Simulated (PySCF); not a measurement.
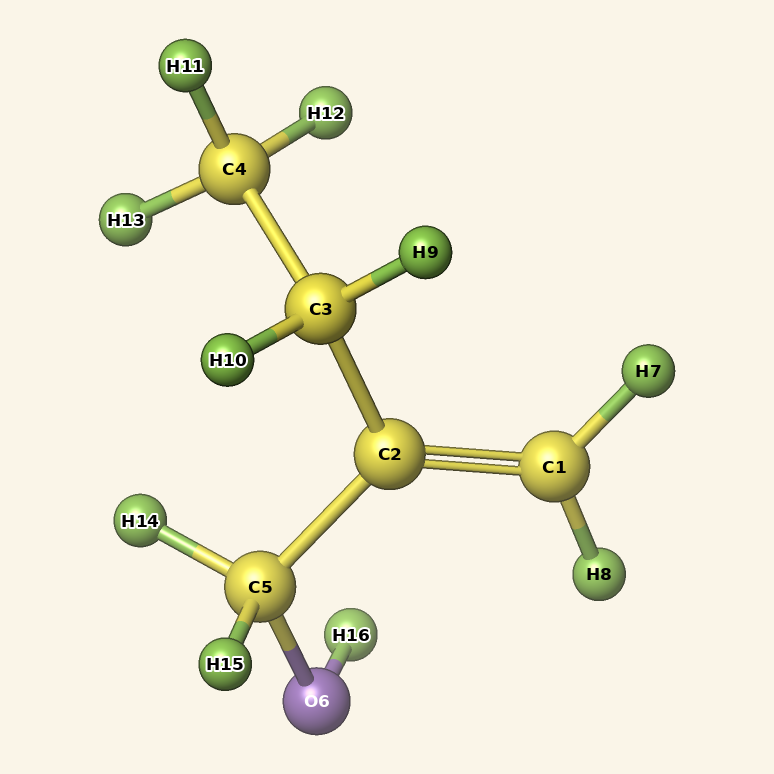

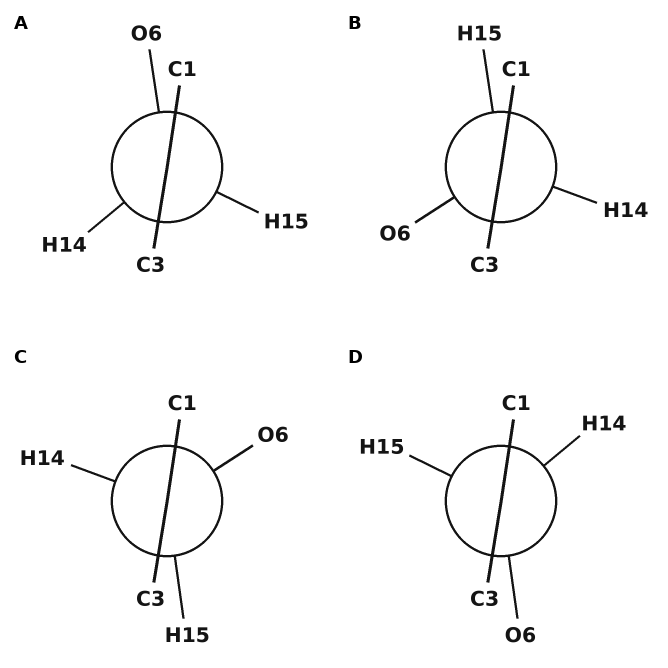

Distant atoms are faded towards the background colour. Bonds that would overlap in a projection are set slightly apart. The computed structure is the end point of a PBE0-D3(BJ)/def2-SVP optimisation. No frequency run is at hand to confirm it as a minimum.

**Which Newman projection shows the view along C2–C5, with C2 in front?**

A. The torsion angle C3–C2–C5–O6 is 168°, antiperiplanar (anti).

Run time: the PBE0-D3(BJ)/def2-SVP geometry optimisation behind this (16 atoms in its input) needed 26 s of wall time on one thread (processor not recorded).
